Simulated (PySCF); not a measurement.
# Run report: GeNH5, frequency calculation

- system: GeNH5
- method: RKS PBE0-D4/def2-TZVP, density fitting (PySCF 2.14.0)

The geometry comes from this level: PBE0-D4/def2-TZVP.

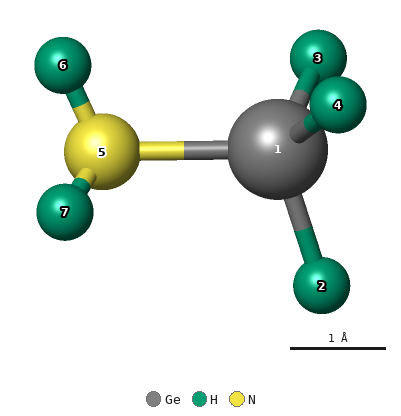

The structure (ball-and-stick view, seen at a tilt; atoms are numbered from 1 in the order of the input). Sticks mark near contacts.

The input:
```python
import json, numpy as np
from pyscf import gto, scf, dft, mp, cc
EV, BOHR = 27.211386245988, 0.529177210903
mol = gto.M(atom="""
Ge -1.078716 0.105102 -0.469048
H -0.826810 -1.112863 -1.370268
H -1.719001 -0.316169 0.861985
H -2.039250 1.074496 -1.198953
N 0.570238 0.822981 -0.066142
H 0.524792 1.614064 0.561887
H 1.101060 1.100304 -0.880760
""", basis="def2-tzvp", charge=0, spin=0, max_memory=8670, verbose=0)
def mean_field(mol, dm=None):
    mf = dft.RKS(mol, xc="pbe0").density_fit()
    mf.conv_tol = 1e-9; mf.grids.level = 4
    mf.kernel(dm0=dm)
    if not mf.converged: mf = mf.newton().run(mf.mo_coeff, mf.mo_occ)
    assert mf.converged
    return mf
def d4(mol):
    from pyscf.dispersion.dftd4 import DFTD4Dispersion
    real = gto.M(atom=[(mol.atom_pure_symbol(i), mol.atom_coord(i)) for i in range(7)], unit='B', charge=mol.charge, spin=None, basis='def2-svp', verbose=0)
    r = DFTD4Dispersion(real, xc="pbe0", atm=True).get_dispersion(grad=True); return r["energy"], r["gradient"]
def energy_and_gradient(mol, dm=None):
    mf = mean_field(mol, dm); e, g = d4(mol)
    return mf, (mf.e_tot + e) * EV, (mf.nuc_grad_method().kernel()[:7] + g) * EV / BOHR
out = {}
from pyscf.hessian import thermo
mf = mean_field(mol); n = mol.natm; h = mf.Hessian().kernel(); x0 = mol.atom_coords()
for i in range(n):
    for a in range(3):
        g = []
        for s in (1, -1):
            x = x0.copy(); x[i, a] += s * 0.005; g.append(d4(mol.set_geom_(x, unit='B', inplace=False))[1])
        h[i, :, a, :] += (g[0] - g[1]) / 0.01
for i in range(n): h[i, i] -= h[i].sum(0)  # translational sum rule: the analytic Hessian lacks the grid's response
w = thermo.harmonic_analysis(mol, h, imaginary_freq=False)['freq_wavenumber']; r = w[w > 0] * 1.239842e-4; T = [298.15, 498.15, 698.15, 898.15]
print("Vibrations: " + " ".join(f"{a:.2f}" for a in w) + f" cm⁻¹, zero-point energy {r.sum() / 2:.6f} eV")
A = [r.sum() / 2 + 8.617333e-5 * t * np.log(1 - np.exp(-r / 8.617333e-5 / t)).sum() for t in T]
out.update(energy=(mf.e_tot + d4(mol)[0]) * EV, converged=True, hessian=(h.transpose(0, 2, 1, 3).reshape(3 * n, -1) * EV / BOHR**2).round(5).tolist(), temperatures=T, free_energy=A)
out['s2'] = mf.spin_square()[0]; out['nelec'] = mol.nelec
print(f"Total energy {out['energy']:.6f} eV, <S^2> {out['s2']:.4f}")
json.dump(out, open("out.json", "w"), default=float)
```

Machine: 4 threads of Arm Neoverse V2, 23 GiB of memory available, shared host.

Run as:
```bash
OMP_NUM_THREADS=4 python run.py
```

What the program printed:
```
Vibrations: 172.39 540.59 575.70 641.14 709.40 856.60 883.06 889.84 946.14 1584.88 2101.25 2164.01 2168.78 3554.95 3647.07 cm⁻¹, zero-point energy 1.328851 eV
Total energy -58081.462095 eV, <S^2> 0.0000
```

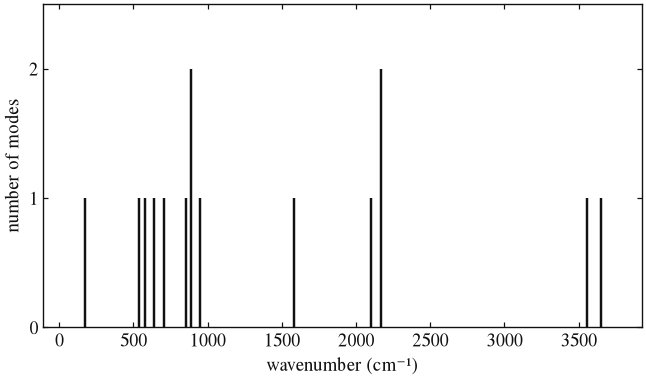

Harmonic vibrational wavenumbers from the force constants; neighbouring modes closer than 16 cm⁻¹ are counted in one stick. 15 modes from 172 to 3647 cm⁻¹, none imaginary.

Key numbers:

```json
{"quantity": "outcome", "value": "converged"}
{"quantity": "total energy", "value": "−58081.4621 eV"}
{"quantity": "wall time", "value": "62 s (CPU time 3.7 min)"}
{"quantity": "peak memory", "value": "1.5 GiB"}
```
